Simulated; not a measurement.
## Single-point calculation, with input and output: YBeTl

The run: single-point calculation of YBeTl (P-62m, 9 atoms in the cell). Method and program: DFT, PBE, plane waves, PAW, no spin polarisation.

The structure is a generated one, with these elements put on the sites of a known structure type; it need not be a known phase.

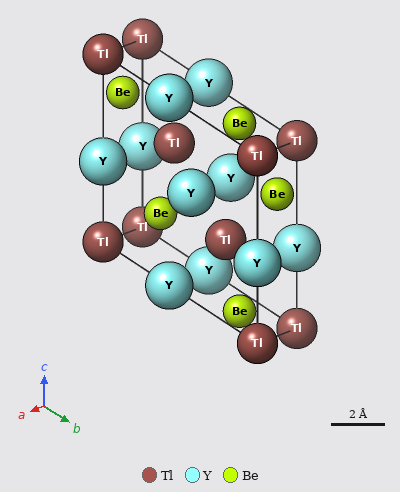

**Figure 1.** The input geometry (spheres-only view of the reduced cell, seen slightly off an axis).

The input:
```yaml
crystal:
  lattice:
    - [3.605188, 6.244368, 0.0]
    - [-3.605188, 6.244368, 0.0]
    - [0.0, 0.0, 4.417976]
  atoms:
    - { symbol: Tl, position: [0.3333, 0.3334, 0.5] }
    - { symbol: Tl, position: [0.6667, 0.6666, 0.5] }
    - { symbol: "Y", position: [0.5712, 0.4288, 0.0] }
    - { symbol: "Y", position: [0.4288, 0.0, 0.0] }
    - { symbol: "Y", position: [0.0, 0.5712, 0.0] }
    - { symbol: Tl, position: [0.0, 0.0, 0.0] }
    - { symbol: Be, position: [0.2442, 0.7558, 0.5] }
    - { symbol: Be, position: [0.7558, 0.0, 0.5] }
    - { symbol: Be, position: [0.0, 0.2442, 0.5] }
  symmetry: { tolerance: 0.0003 }
kpoints:
  mp_grid: { grid: [3, 3, 4], shift: [0, 0, 0] }
magnetization:
  spin_polarized: false
scf:
  occupations: { method: fermi_dirac }
hamiltonian:
  pseudopotentials: { kind: paw }
  xc: pbe
basis:
  ecutwfc: 420
output:
  forces: true
  stress: true
  eigenvalues: true
```

Launch command:
```bash
dft run input.yaml --threads 1 --pin off --max-ram 2560MiB --backend cpu --events-out ev --progress --plain --runs-dir out
```

What the program printed:
```
Warning: the atoms were moved onto the symmetric positions of the space group found under crystal.symmetry.tolerance 3.0e-4 (fractional; no operation is sought that the atoms, as they stand in a round, miss by more than twice it, and no atom is moved by as much as it), and the run uses the moved positions. Before a round's move an operation carried an atom to 7.21e-4 Å from where it should land, the largest such distance. Atom 0 (counting from 0) moved farthest, by 4.16e-4 Å; the longest move in fractions of the cell, of whichever atom, is 0.24 of the tolerance, in 1 round. To run the atoms as typed, lower crystal.symmetry.tolerance until the operations that they miss are no longer found, or set crystal.symmetry.detect: false (a key that needs symmetry detection or time reversal refuses this as the deck is read). The positions used, in the order of the run's atom list: position: [0.3333333333333333, 0.3333333333333333, 0.5]; position: [0.6666666666666667, 0.6666666666666667, 0.5]; position: [0.5712, 0.4288, 0.0]; position: [0.4288, 0.0, 0.0]; position: [0.0, 0.5712, 0.0]; position: [0.0, 0.0, 0.0]; position: [0.2442, 0.7558, 0.5]; position: [0.7558, 0.0, 0.5]; position: [0.0, 0.2442, 0.5]; The lattice was moved too: crystal.lattice keeps the space group found at crystal.symmetry.tolerance 3.0e-4 only nearly: the operation that it misses by the most changes a squared length by the fraction 2.18e-7. The run uses the lattice that is a stretch of the typed one, with no rotation, onto the one that keeps every operation to a double's rounding (on a very oblique basis the stretch itself rounds by more); the deck's lattice vector that moved farthest moved by 4.54e-7 Å. To run the lattice as typed, set crystal.symmetry.tolerance under 2.18e-7, the least fraction by which an operation that the lattice misses changes a squared length (the same key also sets how far an atom may lie from its image, so lowering it can lose operations that the atoms keep only within it), or set crystal.symmetry.detect: false, as for the atoms. crystal.lattice made exact, in Å and degrees: [[3.6051877728595496, 6.244368393418825, 0.0], [-3.6051877728595496, 6.244368393418825, 0.0], [0.0, 0.0, 4.417976]]. Pasted over the deck's crystal.lattice, beside positions in fractional coordinates, it runs the same cell (given as lengths and angles, that cell in the form's own orientation, a rigid turn of the misfit's size from the one run here, for which a checkpoint.post_process_only pass over this run's state can be refused: where this run relaxes nothing, give such a pass this deck's own crystal.lattice, as typed; behind a relaxation, as crystal.lattice, the state's own cell, identity.cell in its checkpoint.json), and a matrix so pasted ends this notice, except on a very skew basis of the lattice, where the rounding of the pasted numbers themselves can read as a misfit: the cell is then moved again, and that move is told again. The lattice as run is in this notice's lattice.as_run_ang field (Run.prep()["deck_notices"] in Python, the deck_notice line of an events file, deck_notices of dft run --dry-run=json, or deck_notices in record.json in the deck's checkpoint.write directory).
Engine: dft, aarch64-unknown-linux-gnu
Pseudopotentials: kind: paw
Pseudopotential: Tl, paw, valence charge 13, recommended cutoff 420 eV (normal), Tl.paw
Pseudopotential: Y, paw, valence charge 11, recommended cutoff 420 eV (normal), Y.paw
Pseudopotential: Be, paw, valence charge 2, recommended cutoff 420 eV (normal), Be.paw
Functional definition: PBE
  parameter kappa = 0.804
  parameter beta = 0.06672455060314922
  exchange = pbe_x(kappa = kappa, mu = beta*pi^2/3)
  correlation = pbe_c(beta = beta)
Crystal: 9 atoms, lattice volume = 198.916 Å³
Basis set: ecut = 420 eV, 3819 PW (Γ), exchange–correlation on 100×100×60 points (8 copies of the dense FFT grid, shifted against one another)
Bands: 48, of which v1, the nominal top of the filled ones, is band 39 counted from 1 (38 counted from 0)
Symmetry: 12 space group operations
Space group: P-62m (ITA 189), of the structure as read, at distance tolerance 1.8e-3 Å
k-points: 9 of 36 (time reversal used)
Non-local potential: Tl, projectors of the file, l = 0: 2, l = 1: 2, l = 2: 2, l = 3: 1
Non-local potential: Y, projectors of the file, l = 0: 3, l = 1: 2, l = 2: 2, l = 3: 1
Non-local potential: Be, projectors of the file, l = 0: 2, l = 1: 2, l = 2: 1
PAW form: soft (Blöchl's): semilocal exchange-correlation on the pseudo side does not see the compensation charge
PAW one-centre angular grid: Tl, 590 points (default); XC on 64 Gauss nodes
PAW one-centre angular grid: Y, 590 points (default); XC on 64 Gauss nodes
PAW one-centre angular grid: Be, 110 points (default); XC on 64 Gauss nodes
Initial density: superposition of atomic densities (neutral atoms: chi_scale 0, normalization atom), corrected by the library's trained network
Initial wavefunctions: pseudopotential atomic-orbital guess
Functional: x = pbe(κ = 0.804, μ = 0.2195149727645171), c = pbe(β = 0.06672455060314922)
SCF iter   1: F=—  HF=-46156.814677 eV  |F-HF|=—  |Δ(HF+E_count)|=         —  Δρ=1.97e-3  dr2=1.45e-2  ethr=1.77e-3  ⟨swp⟩=6.7  Hψ=1721  notcnv=0
preconditioner: auto → Kerker (q_TF=auto, 2.334 Å⁻¹)  [metal: Δε(μ)=0.206 eV  Ē_g=9.576 eV  σ=0.100 eV  W_gap=0.42  n_scr=44 (ndim 8)  ℏωp=19.3 eV  f_vac=0.000  D(μ)=2.23/eV (n_scr^D=8)]
SCF iter   2: F=—  HF=-46156.817526 eV  |F-HF|=—  |Δ(HF+E_count)|=   2.85e-3  Δρ=1.20e-3  dr2=4.91e-3  ethr=1.86e-5  ⟨swp⟩=2.4  Hψ=665  notcnv=0
SCF iter   3: F=—  HF=-46156.817107 eV  |F-HF|=—  |Δ(HF+E_count)|=   4.19e-4  Δρ=3.19e-4  dr2=7.06e-4  ethr=6.29e-6  ⟨swp⟩=2.0  Hψ=511  notcnv=0
SCF iter   4: F=—  HF=-46156.817001 eV  |F-HF|=—  |Δ(HF+E_count)|=   1.06e-4  Δρ=1.39e-4  dr2=1.32e-4  ethr=9.05e-7  ⟨swp⟩=2.0  Hψ=492  notcnv=0
SCF iter   5: F=—  HF=-46156.816963 eV  |F-HF|=—  |Δ(HF+E_count)|=   3.78e-5  Δρ=4.37e-5  dr2=1.18e-5  ethr=1.70e-7  ⟨swp⟩=2.0  Hψ=504  notcnv=0
SCF iter   6: F=—  HF=-46156.817012 eV  |F-HF|=—  |Δ(HF+E_count)|=   4.87e-5  Δρ=1.39e-5  dr2=1.07e-6  ethr=1.51e-8  ⟨swp⟩=2.0  Hψ=572  notcnv=0
SCF iter   7: F=-46156.817012 eV  HF=-46156.817012 eV  |F-HF|=1.98e-8  |Δ(HF+E_count)|=   1.54e-7  Δρ=3.40e-6  dr2=4.50e-8  ethr=1.28e-10  ⟨swp⟩=3.9  Hψ=1773  notcnv=0
SCF 1 converged in 7 iterations: F = -46156.817012 eV  dr2 = 4.50e-8
  greatest PAW one-centre occupation: 0.993 electrons in one spin orbital (limit 2), on the Y atom at site 4 (counted from 0), in its partial waves of l = 0
SCF converged after 7 iterations
Free energy (F): -46156.817012 eV
Harris-Foulkes:  -46156.817012 eV  (|F-HF|=1.98e-8)
Internal energy: -46156.741439 eV  (E = F + TS)
E sigma→0 (E₀):  -46156.779225 eV
Entropy (-TS):   -0.075573 eV (-8.397 meV/atom)
Fermi energy:    10.310356 eV
--- Per-component energies (eV) ---
  E_band       = -292.980598
  E_kinetic    = 1973.137935
  E_local      = -4791.703972  (includes V_loc(G=0)·N_el)
  E_nonlocal   = 1108.308920
  E_hartree    = 1745.627089
  E_xc         = -1266.569866
  E_vxc        = -1081.515196  (∫ρ·V_xc dr)
  E_paw        = -39153.078360  (= ΣΔE_a)
  E_vpaw       = -992.457510  (= ΣTr[D̂ρ^β])
  E_aug_tail   = 0.000108  (compensation charges beyond the density's cutoff)
  E_ewald      = -5772.463292
  E_smearing   = -0.075573  (= −TS)
  E_closure    = 0.000000  (closes the sum)
  Σ components = -46156.817012   (vs F -46156.817012, Δ=0.00e0)
--- Forces (eV/Å), atoms counted from 1 ---
  atom   1  Tl    -0.00000000     0.00000000     0.00000000
  atom   2  Tl    -0.00000000    -0.00000000     0.00000000
  atom   3  Y     -0.04843996    -0.00000000     0.00000000
  atom   4  Y      0.02421998     0.04195023     0.00000000
  atom   5  Y      0.02421998    -0.04195023     0.00000000
  atom   6  Tl     0.00000000    -0.00000000     0.00000000
  atom   7  Be    -0.01406466    -0.00000000     0.00000000
  atom   8  Be     0.00703233     0.01218035     0.00000000
  atom   9  Be     0.00703233    -0.01218035     0.00000000
  max |Σ_I F_I| component: 1.20e-16 eV/Å
--- Stress (GPa, compression-positive) ---
       -2.650232       0.000000       0.000000
        0.000000      -2.650232       0.000000
        0.000000       0.000000      -0.414141
  P = ⅓ Tr σ = -1.9049 GPa (-19.049 kbar)
--- Band table (eV; the first three rows and the last of 9) ---
  k-point 0: bands = ["-32.6202", "-32.5985", "-32.5985", "-12.7652", "-12.7261", "-12.7261", "-12.6406", "-12.6221", "-12.6129", "-12.6129", "-12.4804", "-12.4804", "-1.3957", "-1.3719", "-1.3719", "-1.3351", "-1.3351", "-1.2650", "-1.2318", "-1.2318", "-1.2046", "-1.2046", "-1.1655", "-1.1655", "-1.1519", "-1.1519", "-1.1359", "1.3759", "3.1109", "4.0474", "6.6648", "6.6648", "7.2058", "7.2058", "9.3279", "9.5111", "9.9214", "10.7472", "10.7472", "10.8839", "10.8839", "11.3080", "11.3080", "11.4519", "11.5655", "12.2493", "13.2621", "13.4808"]
  k-point 1: bands = ["-32.6192", "-32.5979", "-32.5979", "-12.7527", "-12.7253", "-12.7253", "-12.6722", "-12.6298", "-12.6298", "-12.6195", "-12.4816", "-12.4816", "-1.3719", "-1.3719", "-1.3563", "-1.3563", "-1.3357", "-1.2199", "-1.2199", "-1.2103", "-1.2038", "-1.2038", "-1.1800", "-1.1800", "-1.1475", "-1.1475", "-1.1106", "1.8818", "3.3642", "3.8155", "6.8866", "6.8866", "7.1578", "7.7703", "7.7703", "8.7949", "9.5056", "9.5208", "9.5208", "11.2754", "11.2754", "11.6244", "11.6244", "11.6394", "12.0976", "12.7263", "12.7263", "13.3909"]
  k-point 2: bands = ["-32.6183", "-32.5974", "-32.5974", "-12.7401", "-12.7244", "-12.7244", "-12.7032", "-12.6465", "-12.6465", "-12.6173", "-12.4827", "-12.4827", "-1.3810", "-1.3810", "-1.3742", "-1.3742", "-1.2770", "-1.2416", "-1.2416", "-1.1988", "-1.1988", "-1.1579", "-1.1579", "-1.1555", "-1.1424", "-1.1424", "-1.0850", "2.9826", "3.1763", "3.6049", "6.1357", "7.1216", "7.1216", "7.1313", "8.6917", "8.6917", "8.8198", "8.8198", "9.6289", "10.8702", "10.8702", "12.0957", "12.0957", "12.1997", "12.1997", "12.3245", "12.6566", "12.9590"]
  k-point 8: bands = ["-32.6078", "-32.6078", "-32.5975", "-12.7050", "-12.6988", "-12.6988", "-12.6749", "-12.6749", "-12.6467", "-12.5834", "-12.5834", "-12.5086", "-1.3715", "-1.3715", "-1.3542", "-1.3542", "-1.2742", "-1.2480", "-1.2327", "-1.2068", "-1.2068", "-1.1959", "-1.1959", "-1.1590", "-1.1234", "-1.0934", "-1.0934", "3.2977", "3.2977", "3.4639", "5.1832", "7.2987", "7.2987", "7.9471", "7.9471", "8.4591", "8.9086", "8.9086", "9.8959", "11.0848", "11.0848", "11.1715", "11.4480", "12.4001", "12.4001", "12.6588", "12.6588", "12.8783"]
```

Key numbers:

```tsv
quantity	value
outcome	converged
space group (tolerance 0.01 Å)	P-62m (189)
electrons treated	78
free energy	−46156.8170 eV
Fermi energy	10.310 eV
pressure	−1.90 GPa
largest force (length of the vector)	0.048 eV/Å
hardware	1 thread of Arm Neoverse V2, 24 GiB of memory available, shared host
wall time	6 s
peak memory	0.4 GiB
```

Warnings of the run: the structure was made exactly symmetric. Spin–orbit coupling is left out, which matters for Tl.
